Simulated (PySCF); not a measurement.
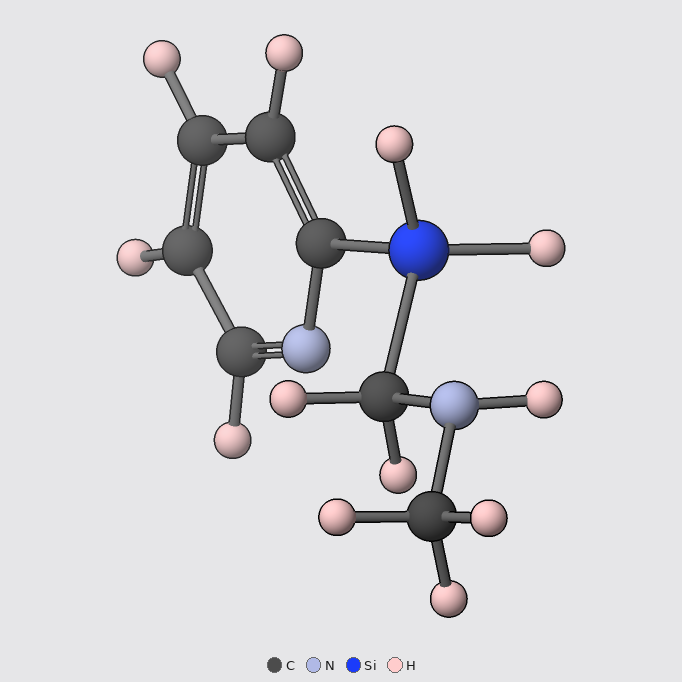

Computed geometry: GFN2-xTB optimisation. No frequency run is at hand to confirm it as a minimum. Method: PBE0/pcSseg-1, gas phase (PySCF 2.14.0).

Computed properties:

The species is C₇H₁₂N₂Si (`CNC[SiH2]c1ccccn1`).
- dipole moment: 1.78 D
- HOMO energy (Kohn–Sham orbital): −6.21 eV
- LUMO energy (Kohn–Sham orbital): −0.98 eV
- HOMO–LUMO gap: 5.22 eV

The geometry is semi-empirical. Around Si such bond lengths and angles can be off by a tenth of an ångström or more and by several degrees, and values that hang on the shape move with them.

Timing: the PBE0/pcSseg-1 NMR shielding run behind this (22 atoms in its input) took 1.7 min (wall time) on one thread of Arm Neoverse N1, with a peak memory of 1.1 GiB. The host was shared, so the time is rough.
